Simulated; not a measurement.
A series of calculations on CH3BClO

## 1. Relaxation

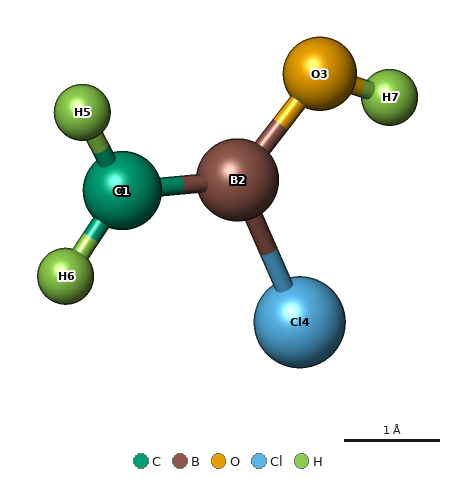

Starting structure of CH$_{3}$BClO (charge −1). Style: ball-and-stick. Shown at a tilt.

The run was meant to prepare an end point of a later path (torsion) calculation, from a guessed geometry; whether the relaxed structure still is that end point isn't judged here.

Theory: RKS r2SCAN-D4/STO-3G.

Input file:
```yaml
crystal:
  periodic: [false, false, false]
  atoms:
    - { symbol: C, position_ang: [-0.56252, 1.01561, -0.06713] }
    - { symbol: B, position_ang: [0.09247, -0.24623, 0.00432] }
    - { symbol: O, position_ang: [1.44695, -0.54839, 0.3178] }
    - { symbol: Cl, position_ang: [-0.88545, -1.8285, -0.3496] }
    - { symbol: H, position_ang: [-0.05511, 1.95432, 0.12735] }
    - { symbol: H, position_ang: [-1.60924, 1.14809, -0.31566] }
    - { symbol: H, position_ang: [1.5729, -1.49489, 0.28291] }
total_charge: -1
basis:
  gaussian: { orbitals: STO-3G }
hamiltonian:
  xc: r2scan
  dispersion: d4
relax:
  f_tol: 0.015
  max_steps: 40
```

Launched with:
```bash
dft run input.yaml --threads 1 --pin off --max-ram 2048MiB --backend cpu --events-out ev --progress --plain --runs-dir out
```

What does the optimiser find from here?

Answer. Over 4 geometry steps the energy falls by 14.2 kJ/mol. The largest force component goes from 4 to 0.014 eV/Å. The largest move after the best rigid fit is that of H7, 0.051 Å. Largest moves by element: H 0.051 Å, Cl 0.049 Å, O 0.045 Å, B 0.015 Å, C 0.006 Å. Near-neighbour distances that change, for instance: O3–H7 0.955 → 1.017 Å, B2–Cl4 1.893 → 1.938 Å, C1–B2 1.424 → 1.408 Å, B2–O3 1.423 → 1.431 Å. Among the angles between lasting bonds that change: B2–O3–H7 109.1° → 104.2°.

History of the run:

```
step  E − E(0), kJ/mol  largest force component, eV/Å
   0              0.00                         3.9733
   1            -13.15                         0.5679
   2            -14.07                         0.1870
   3            -14.15                         0.0658
   4            -14.18                         0.0136
```

Final geometry:

```xyz
7

C    -0.5568    1.0171   -0.0646
B     0.0908   -0.2311    0.0060
O     1.4590   -0.5055    0.3244
Cl   -0.8712   -1.8752   -0.3497
H    -0.0443    1.9614    0.1296
H    -1.6077    1.1519   -0.3155
H     1.5303   -1.5186    0.2698
```

The end point in the same view:

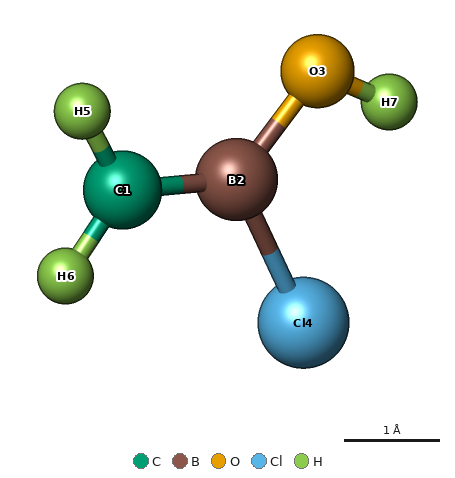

Limits of the set-up: STO-3G is a minimal basis, so the numbers are rough.

## 2. Relaxation

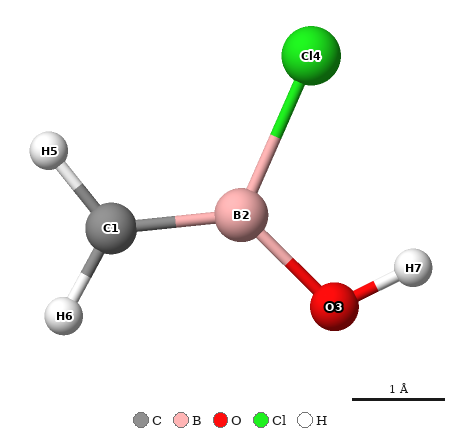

Starting structure of CH$_{3}$BClO (charge −1). The picture is a ball-and-stick view, seen face on.

The run was meant to prepare an end point of a later path (torsion) calculation, from a guessed geometry; whether the relaxed structure still is that end point isn't judged here.

Level of theory: RKS r2SCAN-D4/STO-3G.

The input:
```yaml
crystal:
  periodic: [false, false, false]
  atoms:
    - { symbol: C, position_ang: [-0.56252, 1.01561, -0.06713] }
    - { symbol: B, position_ang: [0.09247, -0.24623, 0.00432] }
    - { symbol: O, position_ang: [-0.42752, -1.55173, -0.21813] }
    - { symbol: Cl, position_ang: [1.93068, -0.32132, 0.45209] }
    - { symbol: H, position_ang: [-0.05511, 1.95432, 0.12735] }
    - { symbol: H, position_ang: [-1.60924, 1.14809, -0.31566] }
    - { symbol: H, position_ang: [0.27035, -2.19232, -0.09337] }
total_charge: -1
basis:
  gaussian: { orbitals: STO-3G }
hamiltonian:
  xc: r2scan
  dispersion: d4
relax:
  f_tol: 0.015
  max_steps: 40
output:
  orbitals: {}
```

Run as
```bash
dft run input.yaml --threads 1 --pin off --max-ram 2048MiB --backend cpu --events-out ev --progress --plain --runs-dir out
```

> Predict the outcome.

After 5 geometry steps the energy has fallen by 3.39 kcal/mol. The largest force component goes from 3.2 to 0.0062 eV/Å. The atom that moves furthest after the best rigid fit is Cl4 (0.057 Å). Largest moves by element: Cl 0.057 Å, O 0.049 Å, H 0.044 Å, B 0.014 Å, C 0.004 Å. Among the contacts that change: O3–H7 0.955 → 1.017 Å, B2–Cl4 1.893 → 1.938 Å, C1–B2 1.424 → 1.408 Å, B2–O3 1.423 → 1.431 Å. Among the angles between lasting bonds that change: B2–O3–H7 109.1° → 104.3°. Cost: 17 s on 1 thread of Arm Neoverse V1 (shared host), peak memory 0.15 GiB.

Step by step:

| step | E − E(0), kcal/mol | largest force component, eV/Å |
| --- | --- | --- |
| 0 | 0.00 | 3.1615 |
| 1 | -3.12 | 0.6679 |
| 2 | -3.36 | 0.1832 |
| 3 | -3.39 | 0.0533 |
| 4 | -3.39 | 0.0560 |
| 5 | -3.39 | 0.0062 |

Final geometry:

```xyz
7

C    -0.5585    1.0161   -0.0656
B     0.0839   -0.2349    0.0030
O    -0.4720   -1.5334   -0.2278
Cl    1.9637   -0.3671    0.4568
H    -0.0706    1.9707    0.1246
H    -1.6149    1.1254   -0.3190
H     0.3075   -2.1704   -0.0825
```

The end point in the same view:

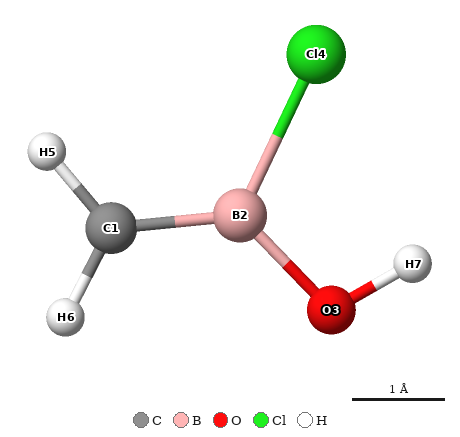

Limits of the set-up: STO-3G is a minimal basis, so the numbers are rough.

## 3. Path

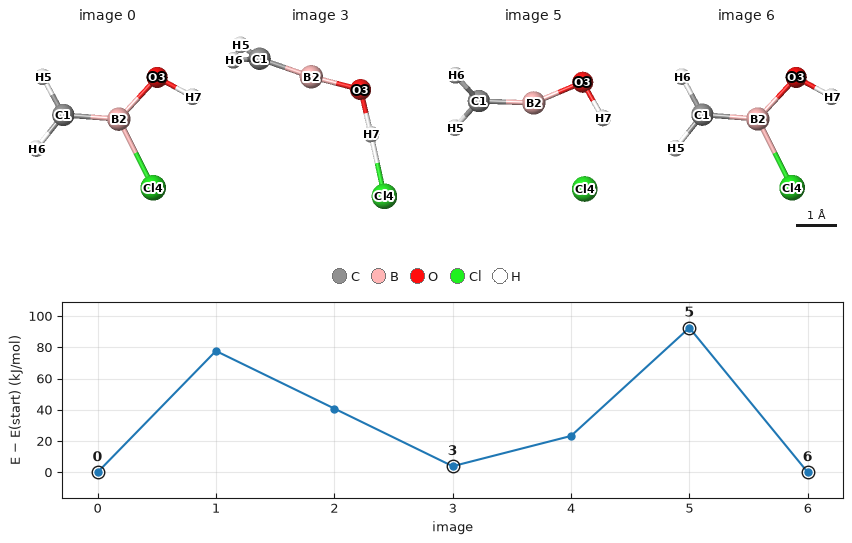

NEB run on CH3BClO (charge −1). Images are numbered from 0 (start) to 6 (end). The picture is a ball-and-stick view, seen face on.

Method: RKS r2SCAN-D4/STO-3G. Settings: 5 movable images; climbing image; force threshold 0.03 eV/Å; iteration limit 60; starting path through a guess of the saddle point.

> What happens along the path, and what is the barrier?

The two ends have the same energy, and the highest point, image 5, lies 92.5 kJ/mol above the start. The profile has 2 maxima (images 1, 5) with a dip at image 3 (+3.9 kJ/mol), so the process runs in steps. The path has more than one stage, and so few images may leave a stage unresolved. No bond forms or breaks between the ends, but on the way B2–Cl4 opens (1.94 → 2.52 Å at the highest image). Among the angles between lasting bonds that change up to the highest image: C1–B2–O3 128.4° → 155.1°, B2–O3–H7 104.2° → 97.3°. The band converged in 40 iterations. The largest component of the band force went from 24 to 0.028 eV/Å. The climbing image converged on the top of the path. Its vibrational analysis gives one imaginary mode (462i cm⁻¹), as a transition state must have.

Limits of the set-up: STO-3G is a minimal basis, so the numbers are rough.

The run took 6.1 min on 1 thread of Arm Neoverse V1, with other jobs on the host, peak memory 0.1 GiB.
